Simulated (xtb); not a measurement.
**Frequency calculation of C3H6GeO (part 1 of 2)**

- system: C3H6GeO, SMILES [GeH3][C]1=COC1
- method: GFN1-xTB (xtb 6.7.1)

The geometry was optimised with GFN1-xTB.

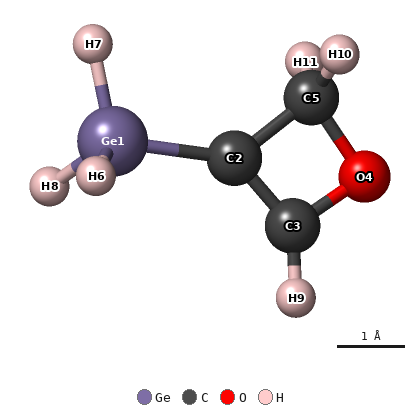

The input geometry (ball-and-stick view, seen at a tilt; atoms are numbered from 1 in the order of the input). Sticks mark near contacts. Bond lengths as drawn: C–C 1.36 to 1.53 Å, C–Ge 1.92 Å, C–H 1.08 to 1.09 Å, C–O 1.36 to 1.44 Å and Ge–H 1.49 Å.

Input file (start.xyz):
```
11

Ge    -1.68829200     0.20930800    -0.56066000
C      0.07104800     0.00324000     0.18918000
C      0.66967700     0.00286600     1.40578800
O      1.94944700    -0.21643800     0.99555500
C      1.47273000    -0.24427000    -0.36246700
H     -2.27301500     1.54523800    -0.24466900
H     -1.59103600     0.07942700    -2.04225800
H     -2.63021800    -0.83347200    -0.05897200
H      0.42608400     0.11497100     2.45461200
H      1.92810100     0.55575300    -0.95236000
H      1.66547300    -1.21662200    -0.82372900
```

File xcontrol:
```
$hess
   step=0.1
$end
```

Hardware: 1 thread of Intel Xeon @ 2.50GHz (Skylake/Cascade Lake), 189 GiB of memory available, shared host.

Launch command:
```bash
xtb start.xyz --hess -I xcontrol --gfn 1 -P 1 | tee run.log
```

Output:
```
* xtb version 6.7.1
   ID    Z sym.   atoms
    1   32 Ge     1
    2    6 C      2, 3, 5
    3    8 O      4
    4    1 H      6-11

           -------------------------------------------------
          |                Calculation Setup                |
           -------------------------------------------------

          program call               : xtb start.xyz --hess -I xcontrol --gfn 1 -P 1
          coordinate file            : start.xyz
          omp threads                :                     1

           -------------------------------------------------
          |                 G F N 1 - x T B                 |
           -------------------------------------------------

      * Hamiltonian:
        H0-scaling (s, p, d)           1.850000    2.250000    2.000000
        zeta-weighting                 0.000000
      * Dispersion:
        s8                             2.400000
        a1                             0.630000
        a2                             5.000000
        s9                             0.000000
      * Repulsion:
        kExp                           1.500000
        rExp                           1.000000
      * Coulomb:
        alpha                          2.000000
        third order                    atomic
        anisotropic                    false
      * Halogen bond correction:
        rad-scale                      1.300000
        damping                        0.440000

          ...................................................
          :                      SETUP                      :
          :.................................................:
          :  # basis functions                  38          :
          :  # atomic orbitals                  37          :
          :  # shells                           23          :
          :  # electrons                        28          :
          :  # halogen bonds                     0          :
          :  max. iterations                   250          :
          :  Hamiltonian                  GFN1-xTB          :
          :  restarted?                      false          :
          :  GBSA solvation                  false          :
          :  PC potential                    false          :
          :  electronic temp.          300.0000000     K    :
          :  accuracy                    1.0000000          :
          :  -> integral cutoff          0.2500000E+02      :
          :  -> integral neglect         0.1000000E-07      :
          :  -> SCF convergence          0.1000000E-05 Eh   :
          :  -> wf. convergence          0.2000000E-04 e    :
          :  Broyden damping             0.4000000          :
          :  net charge                          0          :
          :  unpaired electrons                  0          :
          ...................................................

 iter      E             dE          RMSdq      gap      omega  full diag
   1    -15.9025940 -0.159026E+02  0.766E+00    4.65       0.0  T
   2    -16.0068849 -0.104291E+00  0.431E+00    3.91       1.0  T
   3    -15.9865794  0.203055E-01  0.190E+00    4.43       1.0  T
   4    -16.0120891 -0.255096E-01  0.661E-01    4.14       1.0  T
   5    -16.0220254 -0.993632E-02  0.113E-01    4.31       1.0  T
   6    -16.0221388 -0.113395E-03  0.498E-02    4.30       1.0  T
   7    -16.0221416 -0.278018E-05  0.122E-02    4.30       2.5  T
   8    -16.0221420 -0.430887E-06  0.320E-03    4.30       9.4  T
   9    -16.0221421 -0.107023E-06  0.132E-03    4.30      22.9  T
  10    -16.0221421 -0.552496E-08  0.242E-04    4.30     124.6  T
  11    -16.0221421 -0.225576E-09  0.937E-05    4.30     321.6  T
  12    -16.0221421 -0.704397E-10  0.476E-06    4.30    6330.6  T

   *** convergence criteria satisfied after 12 iterations ***

         #    Occupation            Energy/Eh            Energy/eV
      -------------------------------------------------------------
         1        2.0000           -0.8182696             -22.2662
       ...           ...                  ...                  ...
         8        2.0000           -0.5633331             -15.3291
         9        2.0000           -0.5128407             -13.9551
        10        2.0000           -0.5034665             -13.7000
        11        2.0000           -0.4888049             -13.3011
        12        2.0000           -0.4812152             -13.0945
        13        2.0000           -0.4668572             -12.7038
        14        2.0000           -0.4335922             -11.7986 (HOMO)
        15                         -0.2756376              -7.5005 (LUMO)
        16                         -0.2488759              -6.7723
        17                         -0.2321425              -6.3169
        18                         -0.2027852              -5.5181
        19                         -0.1903643              -5.1801
       ...                                ...                  ...
        37                          0.6748413              18.3634
      -------------------------------------------------------------
                  HL-Gap            0.1579547 Eh            4.2982 eV
             Fermi-level           -0.3546149 Eh           -9.6496 eV

 SCC (total)                   0 d,  0 h,  0 min,  0.024 sec
 SCC setup                      ...        0 min,  0.000 sec (  1.267%)
 Dispersion                     ...        0 min,  0.000 sec (  0.280%)
 classical contributions        ...        0 min,  0.000 sec (  0.121%)
 integral evaluation            ...        0 min,  0.005 sec ( 22.574%)
 iterations                     ...        0 min,  0.007 sec ( 29.274%)
 molecular gradient             ...        0 min,  0.011 sec ( 43.670%)
 printout                       ...        0 min,  0.001 sec (  2.665%)

         :::::::::::::::::::::::::::::::::::::::::::::::::::::
         ::                     SUMMARY                     ::
         :::::::::::::::::::::::::::::::::::::::::::::::::::::
         :: total energy             -15.870064102281 Eh    ::
         :: gradient norm              0.000084957762 Eh/a0 ::
         :: HOMO-LUMO gap              4.298165171940 eV    ::
         ::.................................................::
         :: SCC energy               -16.022142129472 Eh    ::
         :: -> electrostatic           0.054910486197 Eh    ::
         :: repulsion energy           0.155511055609 Eh    ::
         :: dispersion energy         -0.003433028417 Eh    ::
         :: halogen bond corr.         0.000000000000 Eh    ::
         :: add. restraining           0.000000000000 Eh    ::
         :: total charge              -0.000000000000 e     ::
         :::::::::::::::::::::::::::::::::::::::::::::::::::::

           -------------------------------------------------
          |                Numerical Hessian                |
           -------------------------------------------------
step length          :   0.10000
SCC accuracy         :   0.30000
Hessian scale factor :   1.00000
frozen atoms in %    :   0.00000    0
RMS gradient         :   0.00008
estimated CPU  time      0.02 min

writing file <hessian>.

 projected vibrational frequencies (cm⁻¹)
eigval :       -0.00    -0.00    -0.00    -0.00     0.00     0.00
eigval :     -117.79   155.01   161.46   362.55   417.01   526.81
eigval :      528.05   781.79   795.76   842.25   846.72   930.40
eigval :      939.78  1025.47  1076.11  1110.84  1118.49  1206.10
eigval :     1284.40  1409.76  1584.98  2167.87  2183.25  2209.34
eigval :     3008.61  3035.18  3131.89
           -------------------------------------------------
          |                Property Printout                |
           -------------------------------------------------

    * Orbital Energies and Occupations

         #    Occupation            Energy/Eh            Energy/eV
      -------------------------------------------------------------
         1        2.0000           -0.8182696             -22.2662
         2        2.0000           -0.6910245             -18.8037
         3        2.0000           -0.6855394             -18.6545
         4        2.0000           -0.6681960             -18.1825
         5        2.0000           -0.6173907             -16.8001
         6        2.0000           -0.6094031             -16.5827
         7        2.0000           -0.5966971             -16.2370
         8        2.0000           -0.5633331             -15.3291
         9        2.0000           -0.5128407             -13.9551
        10        2.0000           -0.5034665             -13.7000
        11        2.0000           -0.4888049             -13.3011
        12        2.0000           -0.4812152             -13.0945
        13        2.0000           -0.4668572             -12.7038
        14        2.0000           -0.4335922             -11.7986 (HOMO)
        15                         -0.2756375              -7.5005 (LUMO)
        16                         -0.2488759              -6.7723
        17                         -0.2321425              -6.3169
        18                         -0.2027852              -5.5181
        19                         -0.1903643              -5.1801
        20                         -0.1814375              -4.9372
        21                         -0.1199792              -3.2648
        22                         -0.0974291              -2.6512
        23                         -0.0858171              -2.3352
        24                         -0.0786073              -2.1390
        25                         -0.0773478              -2.1047
       ...                                ...                  ...
        37                          0.6748413              18.3634
      -------------------------------------------------------------
                  HL-Gap            0.1579547 Eh            4.2982 eV
             Fermi-level           -0.3546149 Eh           -9.6496 eV

  Mulliken/CM5 charges         n(s)   n(p)   n(d)
     1Ge    0.09425 -0.11689   1.417  2.188  0.301
     2C    -0.17494 -0.16843   1.148  3.027  0.000
     3C     0.25294  0.22823   1.029  2.718  0.000
     4O    -0.41141 -0.49115   1.715  4.696  0.000
     5C     0.20716  0.13304   1.009  2.784  0.000
     6H    -0.03614  0.03028   1.036  0.000  0.000
     7H    -0.04164  0.02519   1.042  0.000  0.000
     8H    -0.03613  0.03030   1.036  0.000  0.000
     9H     0.04701  0.10791   0.953  0.000  0.000
    10H     0.04945  0.11076   0.951  0.000  0.000
    11H     0.04945  0.11077   0.951  0.000  0.000

Wiberg/Mayer (AO) data.
largest (>0.10) Wiberg bond orders for each atom
```
